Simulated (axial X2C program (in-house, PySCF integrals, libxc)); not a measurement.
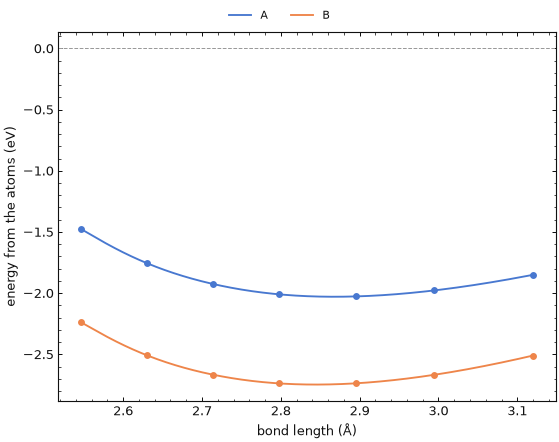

Energy from the atoms of AtCa⁺ without and with spin-orbit coupling, each for the lowest determinant of its search; each curve counts from its own atoms. Two-component run: Diatomic molecule, all-electron two-component X2C with atomic mean field, collinear spin, one determinant with the occupation by ω held, energies from the lowest atomic determinants, closed shells restricted. Computed with an in-house axial X2C program; basis dyall-cv3z; with the Gaunt term; method CCSD(T); correlated electrons 8; virtual cutoff 25 Eh; natural virtual spinors 82; charged fragment Ca+; Ω = 0. The other run uses one-electron spin-free X2C with complex orbitals, without the two-electron relativistic terms, so the difference isn't spin-orbit coupling alone; closed shells. Splines pass through the computed points, which are marked.

> The curves are spin-free and two-component. Which is which?

A: two-component (−1.47 eV at 2.55 Å); B: spin-free (−2.24 eV at 2.55 Å).

Limits of at least one run: outer core s and p shells of the metal frozen, core-valence correlation missing.

Time and hardware: of two timed runs behind this (inputs of 2 atoms), the shorter took 13 s of wall time and the longer 19 s, on one thread of Arm Neoverse V2. The hosts were shared with other jobs.
